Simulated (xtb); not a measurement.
# C3H5N (SMILES NC1C=C1): a chain of runs

Aim: a geometry optimisation (singlet C3H5N, GFN2-xTB), then a structure relaxation (singlet C3H5N, GFN2-xTB), then a reaction path (singlet C3H5N, GFN2-xTB) of C3H5N. 

Program for the calculation: xtb 6.7.1 later snapshot.

1 further run of the same task is left out (set aside as unsound or not needed).

### 1 The system as given

The species is C3H5N (9 atoms), meant as a singlet with charge 0. As SMILES, `NC1C=C1`. The coordinates come from a GFN2-xTB relaxation. This is one conformer, not always the lowest. The run starts from this shape.

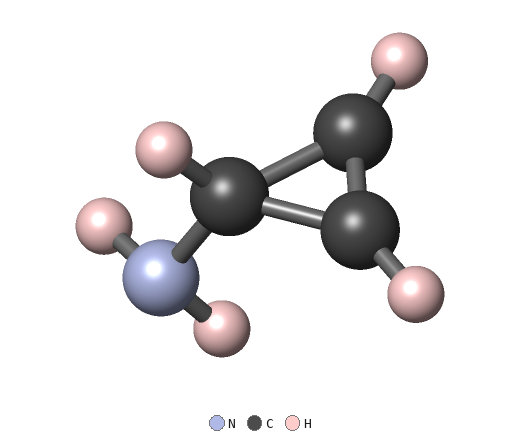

The structure, seen from a chosen angle (nitrogen light blue, carbon dark grey, hydrogen pink).

### 2 A geometry optimisation at GFN2-xTB (run 1)

start.xyz reads:

```xyz
9

N     -0.21280     1.29175    -0.60465
C      0.50267     0.11525    -0.18309
C     -0.17558    -1.19836     0.10220
C      0.22019    -0.51055     1.13745
H     -0.35111     1.28954    -1.61074
H     -1.12399     1.33776    -0.16032
H      1.51365     0.12760    -0.58258
H     -0.66680    -2.05607    -0.28995
H      0.29378    -0.39692     2.19168
```

The run is started by

```
$ xtb start.xyz --opt tight -u 0 --gfn 2 | tee xtb.out
```

The log of the run (excerpt; [...] marks lines left out):

```text
* xtb version 6.7.1
[...]
          :  # basis functions                  21          :
[...]
          :  # electrons                        22          :
[...]
          :  Hamiltonian                  GFN2-xTB          :
[...]
          :  net charge                          0          :
          :  unpaired electrons                  0          :
[...]
   *** convergence criteria satisfied after 10 iterations ***
[...]
   *** GEOMETRY OPTIMIZATION CONVERGED AFTER 1 ITERATIONS ***
[...]
   *** convergence criteria satisfied after 3 iterations ***
[...]
         ::                     SUMMARY                     ::
         :::::::::::::::::::::::::::::::::::::::::::::::::::::
         :: total energy             -11.773260064713 Eh    ::
         :: gradient norm              0.000445807736 Eh/a0 ::
         :: HOMO-LUMO gap              3.912405382969 eV    ::
         ::.................................................::
         :: SCC energy               -11.971330368211 Eh    ::
         :: -> isotropic ES            0.011631535845 Eh    ::
         :: -> anisotropic ES          0.002787206212 Eh    ::
         :: -> anisotropic XC          0.012456518404 Eh    ::
         :: -> dispersion             -0.003786286989 Eh    ::
         :: repulsion energy           0.198070303498 Eh    ::
         :: add. restraining           0.000000000000 Eh    ::
         :: total charge               0.000000000000 e     ::
         :::::::::::::::::::::::::::::::::::::::::::::::::::::
[...]
        11        2.0000           -0.3568220              -9.7096 (HOMO)
        12                         -0.2130437              -5.7972 (LUMO)
[...]
     #   Z          covCN         q      C6AA      α(0)
     1   7          2.628    -0.343    28.846     7.977
     2   6          3.787     0.055    19.665     6.316
     3   6          2.885    -0.059    29.457     8.898
     4   6          2.886    -0.043    29.064     8.839
     5   1          0.860     0.139     1.481     1.906
     6   1          0.860     0.135     1.506     1.923
     7   1          0.925     0.016     2.788     2.611
     8   1          0.927     0.048     2.342     2.393
     9   1          0.927     0.051     2.302     2.372
[...]
     #   Z sym  total        # sym  WBO       # sym  WBO       # sym  WBO
 ---------------------------------------------------------------------------
     1   7      3.037 --     2      1.021     6      0.967     5      0.962
     2   6      3.913 --     1      1.021     7      0.963     4      0.961
                             3      0.933
     3   6      3.942 --     4      1.962     8      0.964     2      0.933
     4   6      3.948 --     3      1.962     9      0.965     2      0.961
     5   1      0.981 --     1      0.962
     6   1      0.982 --     1      0.967
     7   1      1.000 --     2      0.963
     8   1      0.998 --     3      0.964
     9   1      0.997 --     4      0.965
 ---------------------------------------------------------------------------
[...]
molecular dipole:
                 x           y           z       tot (Debye)
 q only:       -0.172      -0.194      -0.025
   full:       -0.426      -0.464      -0.093       1.619
molecular quadrupole (traceless):
[...]
          | TOTAL ENERGY              -11.773260064713 Eh   |
          | GRADIENT NORM               0.000445807736 Eh/α |
          | HOMO-LUMO GAP               3.912405382969 eV   |
           -------------------------------------------------
[...]
```

Standard error:

```text
normal termination of xtb
```

It also wrote xtbopt.xyz:

```text
9
 energy: -11.773260064713 gnorm: 0.000445807736 xtb: 6.7.1
N           -0.21280000000000        1.29175000000000       -0.60465000000000
C            0.50267000000000        0.11525000000000       -0.18309000000000
C           -0.17558000000000       -1.19836000000000        0.10220000000000
C            0.22019000000000       -0.51055000000000        1.13745000000000
H           -0.35111000000000        1.28954000000000       -1.61074000000000
H           -1.12399000000000        1.33776000000000       -0.16032000000000
H            1.51365000000000        0.12760000000000       -0.58258000000000
H           -0.66680000000000       -2.05607000000000       -0.28995000000000
H            0.29378000000000       -0.39692000000000        2.19168000000000
```

Run time: 0.021 s. Hardware: 1 thread of Arm Neoverse V2, shared host.

### 3 Rotamer: a structure relaxation at GFN2-xTB (run 2)

.CHRG reads:

```
0
```

.UHF reads:

```
0
```

mol.xyz reads:

```xyz
9

N     -0.21280000     1.29175000    -0.60465000
C      0.50267000     0.11525000    -0.18309000
C     -0.17558000    -1.19836000     0.10220000
C      0.22019000    -0.51055000     1.13745000
H     -1.12540000     1.33795000    -0.16150000
H      0.30037000     2.13238000    -0.36010000
H      1.51365000     0.12760000    -0.58258000
H     -0.66680000    -2.05607000    -0.28995000
H      0.29378000    -0.39692000     2.19168000
```

The run is started by

```
$ xtb mol.xyz --gfn 2 -o tight -P 1 > out.txt
```

The log of the run:

```text
* xtb version 6.7.1
   ID    Z sym.   atoms
    1    7 N      1
    2    6 C      2-4
    3    1 H      5-9

           -------------------------------------------------
          |                Calculation Setup                |
           -------------------------------------------------

          program call               : xtb mol.xyz --gfn 2 -o tight -P 1
          coordinate file            : mol.xyz
          omp threads                :                     1

           -------------------------------------------------
          |                 G F N 2 - x T B                 |
           -------------------------------------------------

      * Hamiltonian:
        H0-scaling (s, p, d)           1.850000    2.230000    2.230000
        zeta-weighting                 0.500000
      * Dispersion:
        s8                             2.700000
        a1                             0.520000
        a2                             5.000000
        s9                             5.000000
      * Repulsion:
        kExp                           1.500000    1.000000
        rExp                           1.000000
      * Coulomb:
        alpha                          2.000000
        third order                    shell-resolved
        anisotropic                    true
        a3                             3.000000
        a5                             4.000000
        cn-shift                       1.200000
        cn-exp                         4.000000
        max-rad                        5.000000

          ...................................................
          :                      SETUP                      :
          :.................................................:
          :  # basis functions                  21          :
          :  # atomic orbitals                  21          :
          :  # shells                           13          :
          :  # electrons                        22          :
          :  max. iterations                   250          :
          :  Hamiltonian                  GFN2-xTB          :
          :  restarted?                      false          :
          :  GBSA solvation                  false          :
          :  PC potential                    false          :
          :  electronic temp.          300.0000000     K    :
          :  accuracy                    1.0000000          :
          :  -> integral cutoff          0.2500000E+02      :
          :  -> integral neglect         0.1000000E-07      :
          :  -> SCF convergence          0.1000000E-05 Eh   :
          :  -> wf. convergence          0.1000000E-03 e    :
          :  Broyden damping             0.4000000          :
          :  net charge                          0          :
          :  unpaired electrons                  0          :
          ...................................................

 iter      E             dE          RMSdq      gap      omega  full diag
   1    -11.9575763 -0.119576E+02  0.432E+00    3.74       0.0  T
   2    -11.9690270 -0.114507E-01  0.246E+00    3.85       1.0  T
   3    -11.9691653 -0.138332E-03  0.706E-01    3.93       1.0  T
[... 6 lines of this table left out ...]
  10    -11.9700264 -0.115268E-10  0.697E-05    3.81     478.4  T

   *** convergence criteria satisfied after 10 iterations ***

         #    Occupation            Energy/Eh            Energy/eV
      -------------------------------------------------------------
         1        2.0000           -0.6522417             -17.7484
       ...           ...                  ...                  ...
         5        2.0000           -0.5248349             -14.2815
         6        2.0000           -0.5114138             -13.9163
         7        2.0000           -0.4816207             -13.1056
[... 8 lines of this table left out ...]
        16                          0.1239999               3.3742
       ...                                ...                  ...
        21                          0.8629933              23.4832
      -------------------------------------------------------------
                  HL-Gap            0.1401939 Eh            3.8149 eV
             Fermi-level           -0.2827402 Eh           -7.6938 eV

 SCC (total)                   0 d,  0 h,  0 min,  0.002 sec
 SCC setup                      ...        0 min,  0.000 sec (  1.938%)
 Dispersion                     ...        0 min,  0.000 sec (  1.307%)
 classical contributions        ...        0 min,  0.000 sec (  0.224%)
 integral evaluation            ...        0 min,  0.000 sec ( 13.215%)
 iterations                     ...        0 min,  0.001 sec ( 55.911%)
 molecular gradient             ...        0 min,  0.001 sec ( 23.464%)
 printout                       ...        0 min,  0.000 sec (  3.543%)

[... 3 lines left out ...]
         :: total energy             -11.771950436120 Eh    ::
[... 32 lines left out ...]
          :   energy convergence         0.1000000E-05 Eh   :
          :   grad. convergence          0.8000000E-03 Eh/α :
[... 26 lines left out ...]
 * total energy  :   -11.7719504 Eh     change       -0.1467271E-11 Eh
[... 18 lines left out ...]
 * total energy  :   -11.7729008 Eh     change       -0.9503656E-03 Eh
[... 18 lines left out ...]
 * total energy  :   -11.7728419 Eh     change        0.5893615E-04 Eh
[... 18 lines left out ...]
 * total energy  :   -11.7731484 Eh     change       -0.3064956E-03 Eh
[... 17 lines left out ...]
 * total energy  :   -11.7731563 Eh     change       -0.7944925E-05 Eh
[... 17 lines left out ...]
 * total energy  :   -11.7732031 Eh     change       -0.4678636E-04 Eh
[... 17 lines left out ...]
 * total energy  :   -11.7732288 Eh     change       -0.2568939E-04 Eh
[... 16 lines left out ...]
 * total energy  :   -11.7732433 Eh     change       -0.1456622E-04 Eh
[... 18 lines left out ...]
 * total energy  :   -11.7732569 Eh     change       -0.1358621E-04 Eh
[... 16 lines left out ...]
 * total energy  :   -11.7732607 Eh     change       -0.3763201E-05 Eh
[... 16 lines left out ...]
 * total energy  :   -11.7732622 Eh     change       -0.1505622E-05 Eh
[... 16 lines left out ...]
 * total energy  :   -11.7732629 Eh     change       -0.6813773E-06 Eh
[... 4 lines left out ...]
   *** GEOMETRY OPTIMIZATION CONVERGED AFTER 12 ITERATIONS ***
[... 2 lines left out ...]
 total energy gain   :        -0.0013124 Eh       -0.8236 kcal/mol
[... 15 lines left out ...]
 final structure:
[... 34 lines left out ...]
          |                Final Singlepoint                |
[... 18 lines left out ...]
          :  -> SCF convergence          0.1000000E-05 Eh   :
          :  -> wf. convergence          0.1000000E-03 e    :
[... 10 lines left out ...]
   *** convergence criteria satisfied after 3 iterations ***
[... 16 lines left out ...]
 SCC (total)                   0 d,  0 h,  0 min,  0.001 sec
 SCC setup                      ...        0 min,  0.000 sec (  3.221%)
 Dispersion                     ...        0 min,  0.000 sec (  1.055%)
 classical contributions        ...        0 min,  0.000 sec (  0.368%)
 integral evaluation            ...        0 min,  0.000 sec ( 19.614%)
 iterations                     ...        0 min,  0.000 sec ( 28.498%)
 molecular gradient             ...        0 min,  0.001 sec ( 42.663%)
 printout                       ...        0 min,  0.000 sec (  3.874%)

         :::::::::::::::::::::::::::::::::::::::::::::::::::::
         ::                     SUMMARY                     ::
         :::::::::::::::::::::::::::::::::::::::::::::::::::::
         :: total energy             -11.773262884489 Eh    ::
         :: gradient norm              0.000273820936 Eh/a0 ::
         :: HOMO-LUMO gap              3.908912414417 eV    ::
         ::.................................................::
         :: SCC energy               -11.971288292832 Eh    ::
         :: -> isotropic ES            0.011620375342 Eh    ::
         :: -> anisotropic ES          0.002802519819 Eh    ::
         :: -> anisotropic XC          0.012443850621 Eh    ::
         :: -> dispersion             -0.003785766880 Eh    ::
         :: repulsion energy           0.198025408343 Eh    ::
         :: add. restraining           0.000000000000 Eh    ::
         :: total charge               0.000000000000 e     ::
         :::::::::::::::::::::::::::::::::::::::::::::::::::::

           -------------------------------------------------
          |                Property Printout                |
           -------------------------------------------------

    * Orbital Energies and Occupations

         #    Occupation            Energy/Eh            Energy/eV
      -------------------------------------------------------------
         1        2.0000           -0.6523805             -17.7522
         2        2.0000           -0.6079453             -16.5430
         3        2.0000           -0.5628991             -15.3173
[... 17 lines of this table left out ...]
        21                          0.8614085              23.4401
      -------------------------------------------------------------
                  HL-Gap            0.1436499 Eh            3.9089 eV
             Fermi-level           -0.2847445 Eh           -7.7483 eV

     #   Z          covCN         q      C6AA      α(0)
     1   7          2.628    -0.343    28.842     7.976
     2   6          3.787     0.056    19.660     6.315
     3   6          2.886    -0.043    29.068     8.839
[... 5 lines of this table left out ...]
     9   1          0.927     0.048     2.344     2.394

 Mol. C6AA /au·bohr⁶  :        769.866269
 Mol. C8AA /au·bohr⁸  :      17416.930787
 Mol. α(0) /au        :         43.235784

Wiberg/Mayer (AO) data.
largest (>0.10) Wiberg bond orders for each atom

 ---------------------------------------------------------------------------
     #   Z sym  total        # sym  WBO       # sym  WBO       # sym  WBO
 ---------------------------------------------------------------------------
     1   7      3.038 --     2      1.021     5      0.967     6      0.962
     2   6      3.913 --     1      1.021     7      0.963     3      0.961
                             4      0.933
     3   6      3.947 --     4      1.962     8      0.965     2      0.961
     4   6      3.942 --     3      1.962     9      0.964     2      0.933
     5   1      0.982 --     1      0.967
     6   1      0.981 --     1      0.962
     7   1      1.000 --     2      0.963
     8   1      0.997 --     3      0.965
     9   1      0.998 --     4      0.964
 ---------------------------------------------------------------------------

Topologies differ in total number of bonds
Writing topology from bond orders to xtbtopo.mol

molecular dipole:
                 x           y           z       tot (Debye)
 q only:       -0.055      -0.012       0.252
   full:       -0.126       0.001       0.620       1.608
molecular quadrupole (traceless):
                xx          xy          yy          xz          yz          zz
 q only:        0.059       0.160       0.952       0.043       0.844      -1.011
  q+dip:        0.015       1.147       1.177       0.244       3.096      -1.192
   full:        0.679       0.312       1.528      -0.047       2.528      -2.207

           -------------------------------------------------
          |                Geometry Summary                 |
           -------------------------------------------------

      molecular mass/u    :       55.0786147
   center of mass at/Å    :        0.0855088       0.0113378       0.1002863
  moments of inertia/u·Å² :        0.2363795E+02   0.7348509E+02   0.8155658E+02
rotational constants/cm⁻¹ :        0.7131597E+00   0.2294021E+00   0.2066986E+00

 * 7 selected distances

     #   Z          #   Z                                           value/Å
     1   7          2   6                                         1.4401078 (max)
     3   6          4   6                                         1.3045764
     1   7          5   1                                         1.0147658 (min)
     1   7          6   1                                         1.0153600
     2   6          7   1                                         1.0870836
     3   6          8   1                                         1.0630079
     4   6          9   1                                         1.0634760

 * 4 distinct bonds (by element types)

   Z      Z             #   av. dist./Å        max./Å        min./Å
   1 H    6 C           3     1.0711892     1.0870836     1.0630079
   6 C    6 C           1     1.3045764     1.3045764     1.3045764
   1 H    7 N           2     1.0150629     1.0153600     1.0147658
   6 C    7 N           1     1.4401078     1.4401078     1.4401078

optimized geometry written to: xtbopt.xyz

           -------------------------------------------------
          | TOTAL ENERGY              -11.773262884489 Eh   |
          | GRADIENT NORM               0.000273820936 Eh/α |
          | HOMO-LUMO GAP               3.908912414417 eV   |
           -------------------------------------------------

------------------------------------------------------------------------
------------------------------------------------------------------------
 total:
 * wall-time:     0 d,  0 h,  0 min,  0.030 sec
 *  cpu-time:     0 d,  0 h,  0 min,  0.030 sec
 * ratio c/w:     1.000 speedup
 SCF:
 * wall-time:     0 d,  0 h,  0 min,  0.002 sec
 *  cpu-time:     0 d,  0 h,  0 min,  0.002 sec
 * ratio c/w:     0.999 speedup
 ANC optimizer:
 * wall-time:     0 d,  0 h,  0 min,  0.021 sec
 *  cpu-time:     0 d,  0 h,  0 min,  0.021 sec
 * ratio c/w:     1.000 speedup
```

Standard error:

```text
normal termination of xtb
```

It also wrote xtbopt.xyz:

```text
9
 energy: -11.773262884489 gnorm: 0.000273820936 xtb: 6.7.1
N           -0.19307643922014        1.28290292795251       -0.63131368222374
C            0.52578608920674        0.12622494096169       -0.16307997191994
C           -0.19241120186362       -1.14549055053859        0.12404623321461
C            0.26322047195892       -0.51683540446179        1.17243151895918
H           -1.15290290946645        1.26797484538839       -0.30228529322685
H            0.24269651597717        2.13804631839663       -0.29997191506764
H            1.52747305989967        0.11034823407472       -0.58512463779718
H           -0.72877001147280       -1.96186054983612       -0.29529234336677
H            0.35806442498050       -0.45828076193737        2.23005009142828
```

Wall time 0.042 s (1 thread of Arm Neoverse V2, shared host).

The path in brief:

```
step  energy from the first frame kept (eV)
   0                                 0.0000
   1                                -0.0259
   2                                -0.0243
   3                                -0.0326
   4                                -0.0328
   5                                -0.0341
   6                                -0.0348
   7                                -0.0352
   8                                -0.0356
   9                                -0.0357
  10                                -0.0357
  11                                -0.0357
```

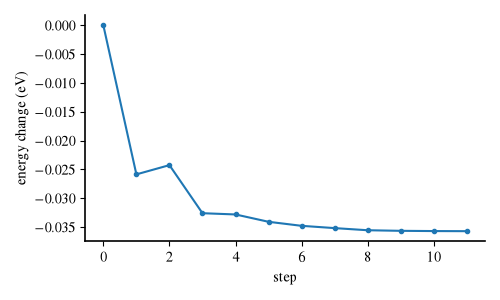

Energy along the run.

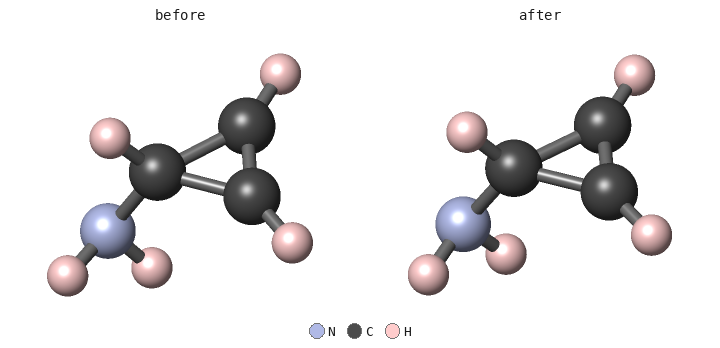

Before and after, at one scale.

After the run. Bond lengths: N1–C2 1.440 Å, C2–C3 1.488 Å, C2–C4 1.505 Å, C3–C4 1.305 Å, N1–H5 1.015 Å, N1–H6 1.015 Å, C2–H7 1.087 Å, C3–H8 1.063 Å, C4–H9 1.063 Å. Some angles: N1–C2–C3 120.5°, N1–C2–C4 123.0°, C3–C2–C4 51.7°, C2–C3–C4 64.8°, C2–C4–C3 63.5°, N1–C2–H7 110.2°, C3–C2–H7 120.5°, C4–C2–H7 119.9°, C2–N1–H5 110.8°, C2–N1–H6 110.9°.

[end of part 1 of 2]
